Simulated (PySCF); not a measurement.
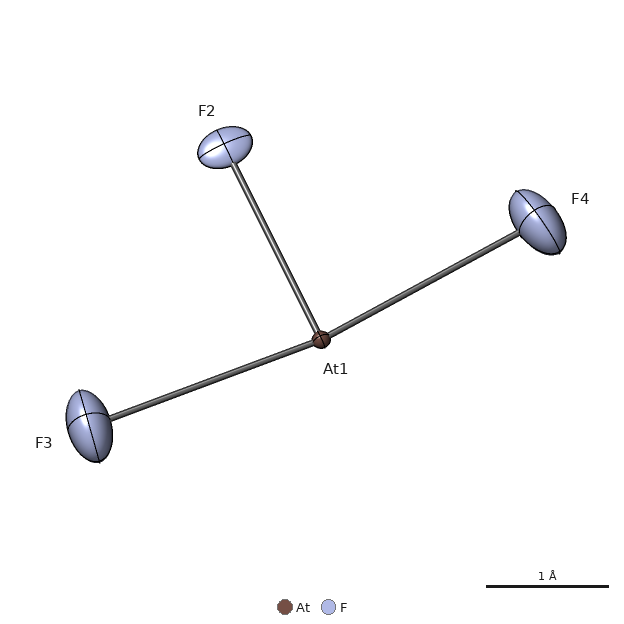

Displacement ellipsoids at the 50 % level, enlarged 3 times, from the internal vibrations of the free molecule (harmonic, no overall translation or rotation; no half-axis is drawn under 0.075 Å). Vibrations computed with RKS-based PBE0, At def2-TZVP with ECP60, F def2-TZVP; scalar-relativistic core potentials; density fitting (PySCF 2.14.0). Temperature: 100 K.

Give the displacement parameters, one line for each set of equivalent atoms.

| atom | U_eq (Å²) | rms amplitudes (Å) |
| --- | --- | --- |
| At1 | 0.00008 | 0.006, 0.008, 0.011 |
| F2 | 0.0013 | 0.008, 0.038, 0.050 |
| F3, F4 | 0.0030 | 0.038, 0.050, 0.070 |

Run time: the PySCF run behind this (4 atoms in its input) took 40 s of wall time on 4 threads (processor not recorded).
